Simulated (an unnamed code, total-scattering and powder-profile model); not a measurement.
**A powder scan of NiSn5**

Simulated profile: kinematic lines, pseudo-Voigt shape with a Gaussian part from the instrument and a Lorentzian part 0.9λ/(D cos θ) + 4ε tan θ from the sample; no absorption or asymmetry.

Set-up: Cu Kα1+Kα2 X-rays, λ = 1.5406 Å (Kα1); 10° to 50° in steps of 0.02°; instrument width H² = U tan²θ + V tan θ + W with U = 0.0196, V = -0.00537, W = 0.00839 deg²; strongest peak 30000 counts, Poisson noise, background 1 % of it at low angle. The phase is pure NiSn5. A made-up structure: cell and coordinates come from a PBEsol relaxation of a made-up starting structure. Peaks picked from the smoothed scan:

| 2θ (°) | height | FWHM (°) |
| --- | --- | --- |
| 16.723 | 1.5 | 0.217 |
| 19.455 | 1.7 | 0.227 |
| 21.742 | 3.1 | 0.238 |
| 29.249 | 2.3 | 0.258 |
| 32.565 | 25.9 | 0.260 |
| 33.812 | 30.0 | 0.279 |
| 36.825 | 100.0 | 0.294 |
| 38.187 | 2.1 | 0.177 |
| 47.649 | 13.7 | 0.343 |

Picked widths are read at half the prominence, so those of peaks with close neighbours or at the end of the range are artefacts. Each line has a Kα2 partner, which isn't picked apart here.

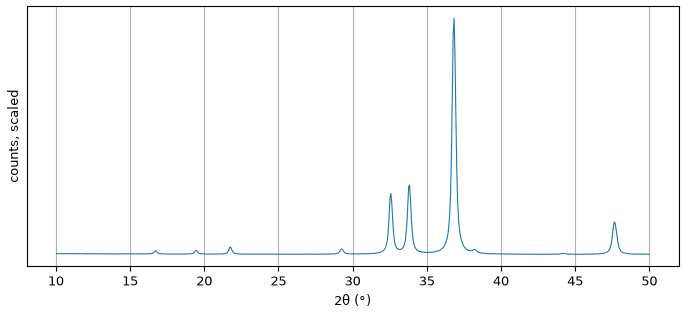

**Task.** Index the well-separated peaks and refine the cell.

On hexagonal axes (1/d² = 4(h² + hk + k²)/(3a²) + l²/c²) the peaks free of neighbours at other d are 21.742° = 012, 29.249° = 104, 32.565° = 110, 33.812° = 006, 36.825° = 113, 47.649° = 116. Least squares on the picked positions gives a = 5.4951 Å, c = 15.8943 Å, r.m.s. 0.0051° in 2θ. The other picked peaks are weak, overlap or lie at the end of the range, and are left out of the fit. Where Kα1 and Kα2 aren't resolved the maximum lies above the Kα1 position, which biases the cell low.

The simulation used a = 5.4979 Å, c = 15.9032 Å in R32, with crystallites of 60 nm and microstrain 0.001; 11 lines above 0.2 % of the strongest lie in the range and 9 maxima were picked. The fitted edges miss the true ones by up to 0.0088 Å.

All indices obey -h+k+l=3n, so the lattice is rhombohedrally centred (R). The space group sets no further condition on zones or rows. Absences alone leave R3, R-3, R32, R3m and R-3m; intensities must choose among them.

Cost of the run (unnamed code, cell relaxation, PBEsol, spin-polarised, NiSn5, 6 atoms, k-mesh 6×6×6, cutoff 420 eV): 78 s of wall time on 4 threads of Arm Neoverse V1, shared host.

[A formula made up here can match a known compound.]
